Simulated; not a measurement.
# Al₂ClH₃ (SMILES [AlH2][AlH][Cl]): what the fields show

Input file:

```
crystal:
  periodic: [false, false, false]
  atoms:
    - { symbol: Al, position_ang: [-0.8272, 0.1924, -0.9255] }
    - { symbol: Al, position_ang: [0.8079, -0.3858, 0.7812] }
    - { symbol: Cl, position_ang: [1.3052, 1.0529, 2.366] }
    - { symbol: H, position_ang: [-1.1829, -0.7871, -2.0957] }
    - { symbol: H, position_ang: [-1.5746, 1.6642, -0.9023] }
    - { symbol: H, position_ang: [1.5137, -1.8007, 0.7301] }
basis:
  gaussian:
    orbitals: cc-pVDZ
hamiltonian:
  xc: lc_wpbe
output:
  orbitals: {}
  forces: true
```

Command:

```sh
python run_methods.py
```

Not at a stationary point (largest force 1.8 eV/Å).

These are results of an electronic-structure code, SCF lc_wpbe, Gaussian basis, not measurements.

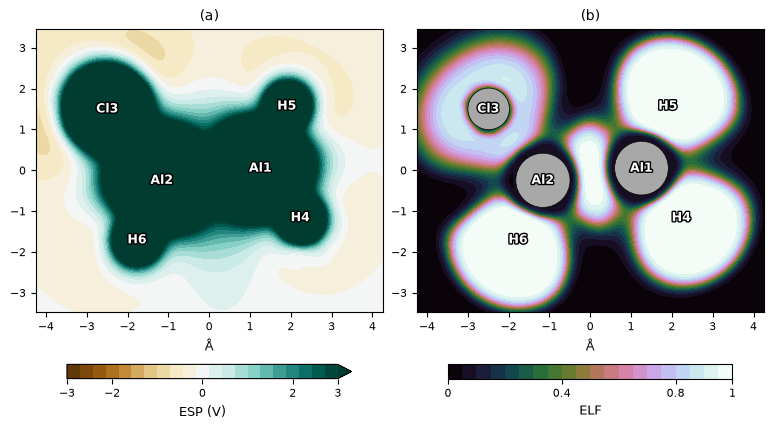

Figure 1. (a) electrostatic potential; (b) electron localisation function on the molecular plane. Grey discs cover the atomic cores in the ELF map.

### Read the bonding off the picture.

Atoms in the plane: Al, Cl and H.
Al–Cl (2.20 Å): the ELF peaks at about 0.85 in the valence shell of Cl, 0.9 Å from its nucleus, and is about 0.80 at the midpoint.
Al–Al (2.43 Å): the ELF peaks at about 1 between the atoms; a covalent bond.
Al–H (1.57 Å): the ELF climbs to about 1 towards the hydrogen.
The ELF also peaks beside Cl3, away from the bonds: lone-pair regions.
In this plane, outside the dense part of the molecule, the potential is most negative (−0.8 V) near Cl3.

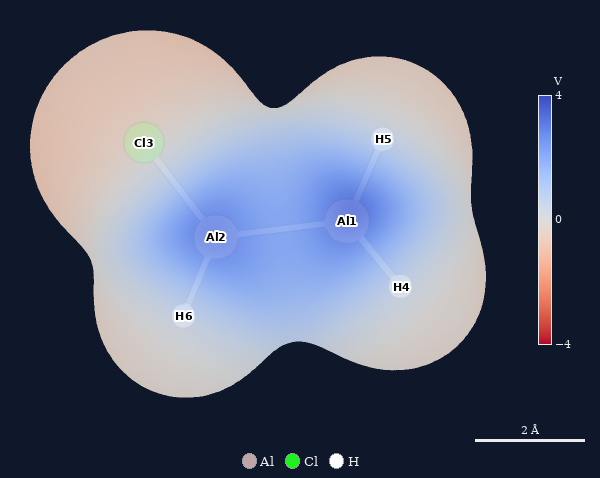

Figure 2. The molecular electrostatic potential painted on the density surface at 0.001 e/bohr³, seen at a tilt; the colour scale runs from red (negative) to blue (positive).

### Which sites attract a positive test charge, and which a negative one?

A positive charge is drawn to the negative regions and a negative charge to the positive ones. The most negative region (about −0.7 V) lies over Cl3, the most positive (about +3.0 V) over Al1.

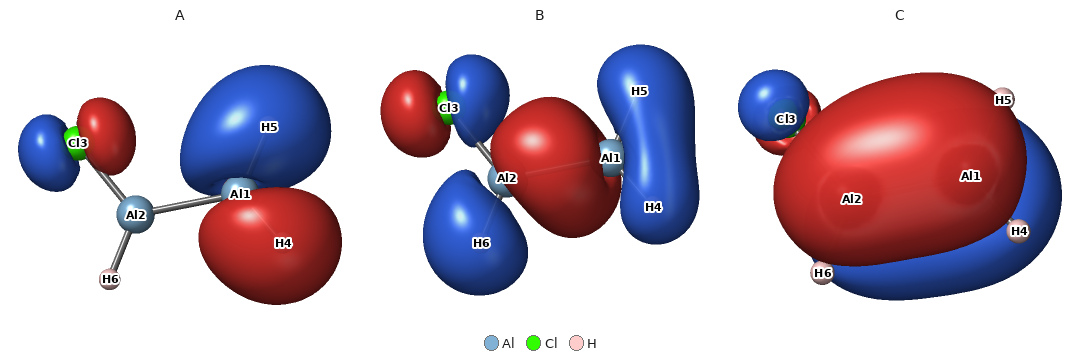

Figure 3. Three frontier orbitals at ±0.06 Å⁻³ᐟ² (red and blue are the two phases), in no order.

### Order the three orbitals by energy and name them.

A is the HOMO−1 (−11.36 eV). Its weight (Hirshfeld) is mainly on Al1 (about 35 %), H5 (about 30 %) and H4 (about 25 %); it is symmetric in the molecular plane (an in-plane orbital: σ, lone-pair or in-plane π type). B is the HOMO (−9.82 eV). By Hirshfeld shares it lies mainly on Al2 (about 30 %), Al1 (about 30 %), H6 (about 15 %), Cl3 (about 10 %) and H5 (about 10 %); it is symmetric in the molecular plane (an in-plane orbital: σ, lone-pair or in-plane π type). C is the LUMO (−1.19 eV). Its weight (Hirshfeld) is mainly on Al1 (about 50 %) and Al2 (about 40 %); it changes sign across the molecular plane (π type); π-bonding across Al1–Al2.

### What is the HOMO–LUMO gap?

8.63 eV between the orbital energies.

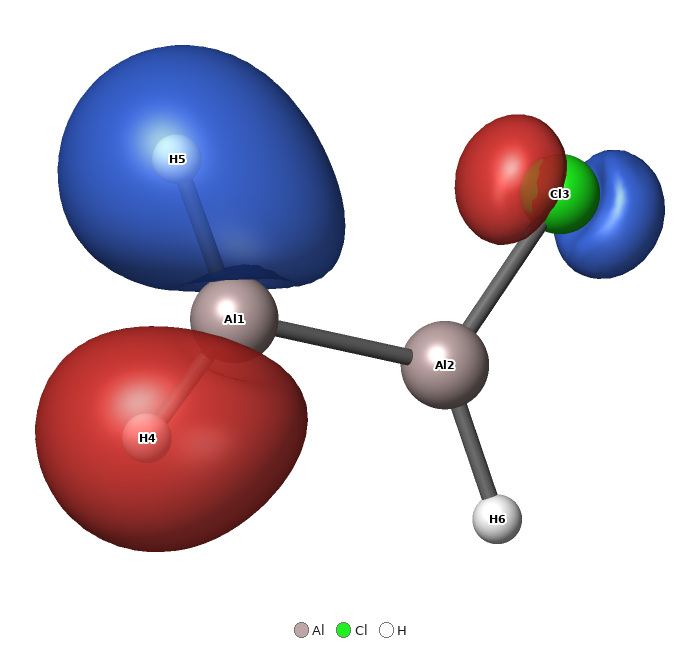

Figure 4. The HOMO−1 at ±0.1 Å⁻³ᐟ² (red and blue are the two phases), seen at an oblique angle.

### What is the character of this orbital?

By Hirshfeld shares it lies mainly on Al1 (about 35 %), H5 (about 30 %) and H4 (about 25 %); it is symmetric in the molecular plane (an in-plane orbital: σ, lone-pair or in-plane π type). Its energy is −11.36 eV.

The run behind this (6 atoms in its input) took 3.8 s of wall time on one thread of Arm Neoverse N1. The host was shared, so the time is rough. The program was a development build.
